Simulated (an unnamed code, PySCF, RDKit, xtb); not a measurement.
# BSiF3: a search for the lowest isomer, part 2 of 2

Only the formula BSiF3 is given. Aim: find the structure of lowest free energy at 298.15 K, then its properties.

xtb, the unnamed code and PySCF; isolated molecules. The steps go on from the part before.

## Step 12: Density, orbitals and dipole (PBE0/def2-TZVPD)

File input.yaml:

```yaml
crystal:
  periodic: [false, false, false]
  atoms:
    - {symbol: B, position_ang: [-0.205837, 1.161520, -0.069845]}
    - {symbol: F, position_ang: [-0.407472, -1.422035, 0.985187]}
    - {symbol: F, position_ang: [-1.285691, 1.935772, 0.065310]}
    - {symbol: F, position_ang: [0.452191, 1.272275, -1.226778]}
    - {symbol: Si, position_ang: [0.470538, -0.102032, 1.490197]}
basis:
  gaussian: {orbitals: def2-TZVPD}
magnetization: {spin_polarized: false, initial_magnetization: 0}
hamiltonian: {xc: {name: PBE0}}
output: {forces: true, orbitals: {seedname: orbitals}}
```

Launch:

```console
dft run input.yaml --threads 1 --pin off --max-ram 2610MiB --events-out events.jsonl --progress --plain --runs-dir runs
```

Output (excerpt; [...] marks lines left out):

```text
Warning: RAYON_NUM_THREADS=1 ignored (pool sized by the plan → 1); use --threads N
Functional definition: PBE0
  name "PBE0"
[...]
1052 factors; their error is unknown
[...]
mean field -16699.46844619 eV, -613.6941460911 hartree, gradient 1.9e-5 eV, S^2 0.000000; 0 other end points of the search recorded, 0 dependent functions left out
[...]
reference -16699.46849107 eV, -613.6941477404 hartree; 23, 23 occupied and 177, 177 virtual orbitals, 1052 factors
Total energy: -16699.46849107 eV, -613.6941477404 hartree
Atom 0 at    -0.205837     1.161520    -0.069845 Å, force    -0.130008     0.342813    -0.350467 eV/Å
Atom 1 at    -0.407472    -1.422035     0.985187 Å, force     0.590858     0.877142     0.345643 eV/Å
Atom 2 at    -1.285691     1.935772     0.065310 Å, force     0.466795    -0.335620    -0.081337 eV/Å
Atom 3 at     0.452191     1.272275    -1.226778 Å, force    -0.304776    -0.041356     0.493082 eV/Å
Atom 4 at     0.470538    -0.102032     1.490197 Å, force    -0.622869    -0.842980    -0.406922 eV/Å
Dipole moment:     0.162420     0.089155     0.172795 e Å
```

It took 4.5 s on 1 thread of Intel Xeon 6975P-C (Granite Rapids), shared host.

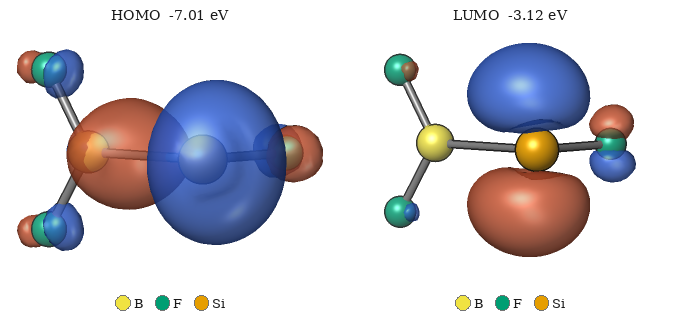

Frontier orbitals of this run, surfaces at ±0.2 Å^-3/2.

## Step 13: Frequencies after a tight-binding relaxation (GFN2-xTB)

File start.xyz:

```xyz
5
c080
B     -0.205837     1.161520    -0.069845
F     -0.407472    -1.422035     0.985187
F     -1.285691     1.935772     0.065310
F      0.452191     1.272275    -1.226778
Si     0.470538    -0.102032     1.490197
```

Launch:

```console
xtb start.xyz --gfn 2 --ohess tight
```

Output (excerpt; [...] marks lines left out):

```text
* xtb version 6.7.1
[...]
          :  # basis functions                  26          :
[...]
          :  # electrons                        28          :
[...]
          :  Hamiltonian                  GFN2-xTB          :
[...]
          :  net charge                          0          :
          :  unpaired electrons                  0          :
[...]
   *** convergence criteria satisfied after 13 iterations ***
[...]
   *** GEOMETRY OPTIMIZATION CONVERGED AFTER 10 ITERATIONS ***
[...]
   *** convergence criteria satisfied after 3 iterations ***
[...]
         ::                     SUMMARY                     ::
         :::::::::::::::::::::::::::::::::::::::::::::::::::::
         :: total energy             -17.247486915673 Eh    ::
         :: gradient norm              0.000115332388 Eh/a0 ::
         :: HOMO-LUMO gap              2.060468558257 eV    ::
         ::.................................................::
         :: SCC energy               -17.291558754190 Eh    ::
         :: -> isotropic ES            0.061210201220 Eh    ::
         :: -> anisotropic ES         -0.002245728478 Eh    ::
         :: -> anisotropic XC         -0.016591707716 Eh    ::
         :: -> dispersion             -0.002192142476 Eh    ::
         :: repulsion energy           0.044071838517 Eh    ::
         :: add. restraining           0.000000000000 Eh    ::
         :: total charge               0.000000000000 e     ::
         :::::::::::::::::::::::::::::::::::::::::::::::::::::
[...]
        14        2.0000           -0.3563828              -9.6977 (HOMO)
        15                         -0.2806619              -7.6372 (LUMO)
[...]
     #   Z          covCN         q      C6AA      α(0)
     1   5 B        2.380     0.424    20.458     8.451
     2   9 F        0.704    -0.266    11.953     4.082
     3   9 F        0.724    -0.291    12.229     4.130
     4   9 F        0.724    -0.291    12.229     4.130
     5  14 Si       1.643     0.425   184.282    28.871
[...]
          | TOTAL ENERGY              -17.247486915673 Eh   |
          | TOTAL ENTHALPY            -17.229671104673 Eh   |
          | TOTAL FREE ENERGY         -17.266875358462 Eh   |
          | GRADIENT NORM               0.000115334735 Eh/α |
[...]
```

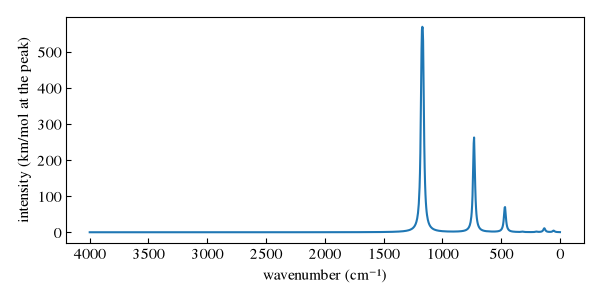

Harmonic infrared spectrum, unscaled, lines broadened by 10 cm⁻¹.

## Step 14: Electronic excitations (TD-PBE0/def2-SVPD)

An in-house driver calls PySCF's response routines at TD-PBE0/def2-SVPD; it has no typed input.

Output:

```text
coarse grid: 5968 points
cycle   1  E = -613.0393018804  dE =  3.315e-01  |g| = 7.398e-01  |ddm| = 2.775e+00
cycle   2  E = -612.8109190997  dE =  2.284e-01  |g| = 1.382e+00  |ddm| = 1.602e+00
cycle   3  E = -613.1392037848  dE = -3.283e-01  |g| = 1.251e-01  |ddm| = 9.805e-01
cycle   4  E = -613.1415147081  dE = -2.311e-03  |g| = 4.983e-02  |ddm| = 1.268e-01
cycle   5  E = -613.1419136455  dE = -3.989e-04  |g| = 4.275e-03  |ddm| = 3.472e-02
cycle   6  E = -613.1419183118  dE = -4.666e-06  |g| = 1.021e-03  |ddm| = 1.127e-02
final grid: 57952 points
cycle   7  E = -613.2156403158  dE = -2.371e-05  |g| = 2.535e-03  |ddm| = 2.735e-02
cycle   8  E = -613.2156392047  dE =  1.111e-06  |g| = 3.679e-03  |ddm| = 4.345e-03
cycle   9  E = -613.2156413597  dE = -2.155e-06  |g| = 2.079e-04  |ddm| = 2.429e-03
cycle  10  E = -613.2156413610  dE = -1.270e-09  |g| = 1.952e-04  |ddm| = 2.944e-04
cycle  11  E = -613.2156413674  dE = -6.402e-09  |g| = 2.215e-05  |ddm| = 1.389e-04
cycle  12  E = -613.2156413675  dE = -9.243e-11  |g| = 2.532e-06  |ddm| = 2.602e-05
converged SCF energy = -613.2156413675

Static polarisability (au): isotropic 44.500, principal 38.702 41.674 53.122

Singlet excitations
state   eV       nm        f      main configurations
  1   2.4630    503.4   0.01074   H->L 0.99
  2   4.0648    305.0   0.01890   H->L+1 0.99
  3   6.3891    194.1   0.12519   H->L+2 0.99
  4   6.7749    183.0   0.04969   H-1->L 0.91
  5   6.8326    181.5   0.08177   H->L+3 0.94
  6   7.6192    162.7   0.29439   H->L+4 0.89
  7   7.8262    158.4   0.00027   H-3->L 0.98
  8   7.9008    156.9   0.01353   H->L+5 0.69, H-1->L+1 0.20

Triplet excitations (Tamm-Dancoff, eV): 1.2663 3.0194 5.2942
```

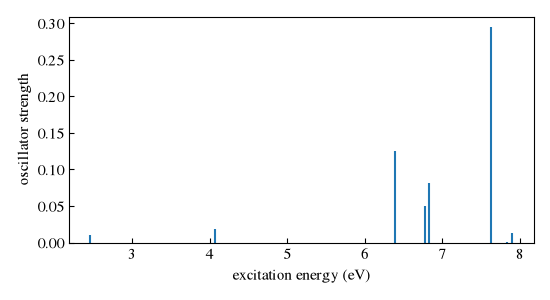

Vertical excitations as sticks.

The roots found:

| excited state | energy (eV) | strength |
| --- | --- | --- |
| 1 | 2.463 | 0.0107 |
| 2 | 4.065 | 0.0189 |
| 3 | 6.389 | 0.1252 |
| 4 | 6.775 | 0.0497 |
| 5 | 6.833 | 0.0818 |
| 6 | 7.619 | 0.2944 |
| 7 | 7.826 | 0.0003 |
| 8 | 7.901 | 0.0135 |

## Step 15: NMR shieldings (GIAO PBE0/pcSseg-1)

An in-house driver calls PySCF's response routines at GIAO PBE0/pcSseg-1; it has no typed input.

Output:

```text
coarse grid: 5968 points
cycle   1  E = -613.3469654410  dE =  3.629e-01  |g| = 8.164e-01  |ddm| = 2.050e+00
cycle   2  E = -613.1015743407  dE =  2.454e-01  |g| = 1.495e+00  |ddm| = 1.164e+00
cycle   3  E = -613.4570305566  dE = -3.555e-01  |g| = 1.412e-01  |ddm| = 7.642e-01
cycle   4  E = -613.4597787100  dE = -2.748e-03  |g| = 5.237e-02  |ddm| = 9.969e-02
cycle   5  E = -613.4601489535  dE = -3.702e-04  |g| = 5.925e-03  |ddm| = 2.384e-02
cycle   6  E = -613.4601564965  dE = -7.543e-06  |g| = 1.672e-03  |ddm| = 1.005e-02
final grid: 57952 points
cycle   7  E = -613.5012235678  dE = -3.303e-05  |g| = 4.340e-03  |ddm| = 9.774e-03
cycle   8  E = -613.5012213010  dE =  2.267e-06  |g| = 5.771e-03  |ddm| = 4.146e-03
cycle   9  E = -613.5012258928  dE = -4.592e-06  |g| = 4.704e-04  |ddm| = 2.543e-03
cycle  10  E = -613.5012259164  dE = -2.365e-08  |g| = 2.046e-04  |ddm| = 3.198e-04
cycle  11  E = -613.5012259222  dE = -5.773e-09  |g| = 5.605e-05  |ddm| = 1.175e-04
cycle  12  E = -613.5012259226  dE = -4.643e-10  |g| = 3.286e-06  |ddm| = 3.301e-05
converged SCF energy = -613.5012259226

GIAO shielding tensors (ppm)
atom      isotropic    diamagn.    paramagn.     s11        s22        s33       span
  0 B       81.330     198.499    -117.169     62.432     81.700     99.857     37.425
  1 F        6.257     471.389    -465.132   -510.951    -97.203    626.926   1137.877
  2 F      225.357     469.322    -243.966      8.576    288.845    378.649    370.072
  3 F      225.376     470.203    -244.828      8.738    288.841    378.549    369.811
  4 Si    -278.745     873.146   -1151.891  -1357.261    130.820    390.206   1747.467
```

Isotropic shieldings, averaged over atoms that the bond graph makes equivalent (absolute, not shifts):

| atoms | shielding (ppm) |
| --- | --- |
| B1 | 81.3 |
| F2 | 6.3 |
| F3, F4 | 225.4 |
| Si5 | -278.7 |

## Step 16: The cation at the same geometry (PBE0/def2-TZVPD)

Edit input.yaml of step 12 so:

```diff
@@ -10,4 +10,4 @@
   gaussian: {orbitals: def2-TZVPD}
-magnetization: {spin_polarized: false, initial_magnetization: 0}
+total_charge: 1
+magnetization: {spin_polarized: true, initial_magnetization: 1}
 hamiltonian: {xc: {name: PBE0}}
-output: {forces: true, orbitals: {seedname: orbitals}}
```

Launch:

```console
dft run input.yaml --threads 1 --pin off --max-ram 2610MiB --events-out events.jsonl --progress --plain --runs-dir runs
```

Output:

```text
Warning: RAYON_NUM_THREADS=1 ignored (pool sized by the plan → 1); use --threads N
[... 2 set-up lines as earlier in the session ...]
  parameter a = 0.25
  parameter kappa = 0.804
  parameter beta = 0.06672455060314922
  exchange = (1 - a)*pbe_x(kappa = kappa, mu = beta*pi^2/3) + a*exact_x
  correlation = pbe_c(beta = beta)
1052 factors; their error is unknown
mean field evaluation 1: about -16675.8230 eV, gradient 6.8e1 eV
mean field evaluation 2: about -16570.0237 eV, gradient 1.7e2 eV
mean field evaluation 4: about -16689.9450 eV, gradient 7.7e0 eV
mean field evaluation 8: about -16690.1093 eV, gradient 1.3e-1 eV
mean field evaluation 16: about -16690.1405 eV, gradient 1.0e-3 eV
mean field -16690.14052670 eV, -613.3513513728 hartree, gradient 5.8e-5 eV, S^2 0.759015; 0 other end points of the search recorded, 0 dependent functions left out
reference -16690.14056912 eV, -613.3513529317 hartree; 23, 22 occupied and 177, 178 virtual orbitals, 1052 factors
Total energy: -16690.14056912 eV, -613.3513529317 hartree
```

Wall time 7.8 s (1 thread of Intel Xeon 6975P-C (Granite Rapids), shared host); peak memory 0.51 GiB.

Difference from the parent: 9.33 eV.

## Step 17: The anion at the same geometry (PBE0/def2-TZVPD)

Edit input.yaml of step 16 so:

```diff
@@ -9,5 +9,11 @@
 basis:
-  gaussian: {orbitals: def2-TZVPD}
-total_charge: 1
-magnetization: {spin_polarized: true, initial_magnetization: 1}
-hamiltonian: {xc: {name: PBE0}}
+  gaussian:
+    orbitals: def2-TZVPD
+total_charge: -1
+magnetization:
+  spin_polarized: true
+  initial_magnetization: 1
+hamiltonian:
+  xc: pbe0
+scf:
+  lower_state_search: "off"
```

Launch:

```console
dft run input.yaml --threads 1 --pin off --max-ram 2610MiB --events-out events.jsonl --progress --plain --runs-dir runs
```

Output (excerpt; [...] marks lines left out):

```text
Warning: RAYON_NUM_THREADS=1 ignored (pool sized by the plan → 1); use --threads N
[... 2 set-up lines as earlier in the session ...]
[...]
1052 factors; their error is unknown
[...]
mean field -16700.61870056 eV, -613.7364171598 hartree, gradient 5.0e-6 eV, S^2 0.760595; 0 other end points of the search recorded, 0 dependent functions left out
reference -16700.61874002 eV, -613.7364186098 hartree; 24, 23 occupied and 176, 177 virtual orbitals, 1052 factors
Total energy: -16700.61874002 eV, -613.7364186098 hartree
Checks for a lower state left out: stability, starts, cluster_reference, orbital_swaps, neighbouring_geometries, increment
```

Run time: 4.8 s. Hardware: 1 thread of Intel Xeon 6975P-C (Granite Rapids), shared host.

Parent less the species with the added electron: 1.15 eV.

## Step 18: The triplet at the same geometry (PBE0/def2-TZVPD)

File input.yaml:

```yaml
basis:
  gaussian: {orbitals: def2-TZVPD}
crystal:
  periodic: [false, false, false]
  atoms:
    - {symbol: B, position_ang: [-0.205837, 1.161520, -0.069845]}
    - {symbol: F, position_ang: [-0.407472, -1.422035, 0.985187]}
    - {symbol: F, position_ang: [-1.285691, 1.935772, 0.065310]}
    - {symbol: F, position_ang: [0.452191, 1.272275, -1.226778]}
    - {symbol: Si, position_ang: [0.470538, -0.102032, 1.490197]}
magnetization: {spin_polarized: true, initial_magnetization: 2}
hamiltonian: {xc: pbe0}
```

Launch:

```console
dft run input.yaml --threads 1 --pin off --max-ram 2610MiB --events-out events.jsonl --progress --plain --runs-dir runs
```

Output (excerpt; [...] marks lines left out):

```text
Warning: RAYON_NUM_THREADS=1 ignored (pool sized by the plan → 1); use --threads N
[... 7 set-up lines as earlier in the session ...]
1052 factors; their error is unknown
mean field evaluation 1: about -16694.6461 eV, gradient 3.4e1 eV
mean field evaluation 2: about -16687.0774 eV, gradient 6.2e1 eV
mean field evaluation 4: about -16698.0956 eV, gradient 2.5e0 eV
mean field evaluation 8: about -16698.1185 eV, gradient 1.1e-1 eV
mean field evaluation 16: about -16698.1499 eV, gradient 2.8e-4 eV
mean field -16698.14990099 eV, -613.6456904489 hartree, gradient 4.0e-5 eV, S^2 2.005945; 0 other end points of the search recorded, 0 dependent functions left out
reference -16698.14994562 eV, -613.6456920889 hartree; 24, 22 occupied and 176, 178 virtual orbitals, 1052 factors
Total energy: -16698.14994562 eV, -613.6456920889 hartree
```

It took 7.5 s on 1 thread of Intel Xeon 6975P-C (Granite Rapids), shared host; peak memory 0.51 GiB.

It lies 1.32 eV above the singlet.

## Step 19: Stability of the closed-shell solution (PBE0/def2-SVP)

File run.py:

```python
from pyscf import gto, dft

system = gto.M(
    atom=[
    ('B', (-0.205837, 1.161520, -0.069845)),
    ('F', (-0.407472, -1.422035, 0.985187)),
    ('F', (-1.285691, 1.935772, 0.065310)),
    ('F', (0.452191, 1.272275, -1.226778)),
    ('Si', (0.470538, -0.102032, 1.490197)),
],
    basis='def2-svp',
    verbose=3,
    max_memory=1860,
    charge=0,
)

mf = dft.RKS(system, xc='pbe0')
mf = mf.density_fit(auxbasis='def2-universal-jkfit')
mf.max_cycle = 100
mf.grids.level = 3
mf.kernel()
if not mf.converged:
    mf = mf.newton().run(mf.mo_coeff, mf.mo_occ)

e_final = mf.e_tot
print('E = %.10f Eh' % e_final)
mo_i, mo_e, stable_i, stable_e = mf.stability(internal=True, external=True, return_status=True)
print('stable: internal', stable_i, 'external', stable_e)
```

Launch:

```console
OMP_NUM_THREADS=1 python run.py
```

Output:

```text
converged SCF energy = -613.188899648469
E = -613.1888996485 Eh
<class 'pyscf.df.df_jk.DFRKS'> wavefunction is stable in the internal stability analysis
<class 'pyscf.df.df_jk.DFRKS'> wavefunction is stable in the real -> complex stability analysis
<class 'pyscf.df.df_jk.DFRKS'> wavefunction is stable in the RHF/RKS -> UHF/UKS stability analysis
stable: internal True external True
```

## Step 20: What came out

The summary covers parts 1 to 2.

| quantity | value |
| --- | --- |
| lowest structure found | F[Si]B(F)F, singlet, Cs |
| next finalist | [F][B][Si]([F])[F] ‡, singlet, 19.3 kcal/mol higher in G |
| share at equilibrium, among the finalists | 100.0 % |
| funnel | 15 starts, 6 minima at GFN2-xTB, 7 screening runs, 3 relaxed, 3 ranked |
| harmonic wavenumbers, lowest and highest (PBE-D3(BJ)/def2-SVP) | 35 and 1314 cm⁻¹ |
| rotational constants, same geometry | 0.2202, 0.07499, 0.0686 cm⁻¹ |
| dipole moment (PBE0/def2-TZVPD) | 1.22 D |
| HOMO energy (PBE0/def2-TZVPD) | -7.01 eV |
| LUMO energy (PBE0/def2-TZVPD) | -3.12 eV |
| HOMO–LUMO gap (PBE0/def2-TZVPD) | 3.89 eV |
| lowest excitation (TD-PBE0/def2-SVPD) | 2.46 eV (f = 0.011) |
| strongest of the states computed, same level | 7.62 eV (f = 0.294) |
| lowest triplet excitation, same level, Tamm-Dancoff | 1.27 eV |
| vertical ionisation energy | 9.33 eV |
| vertical electron affinity | 1.15 eV |
| vertical triplet less singlet | +1.32 eV |

The lowest structure found is `F[Si]B(F)F`. Among the finalists first place is clear (19.3 kcal/mol); structures outside the list aren't covered. HF/STO-3G, r2SCAN-D4/def2-SVP, PBE-D3(BJ)/def2-SVP, HF/def2-TZVP and MP2/def2-TZVP already put its bonding pattern lowest among the structures in one piece. Lowest found is not proven lowest: the search is finite, and each finalist counts with one conformer. The lowest isomer need not be the one that is made and kept in a bottle, which depends on barriers.

‡ marks the bonded skeleton alone, with all bonds drawn single: no Lewis structure was assigned that passes a check against the bond lengths.
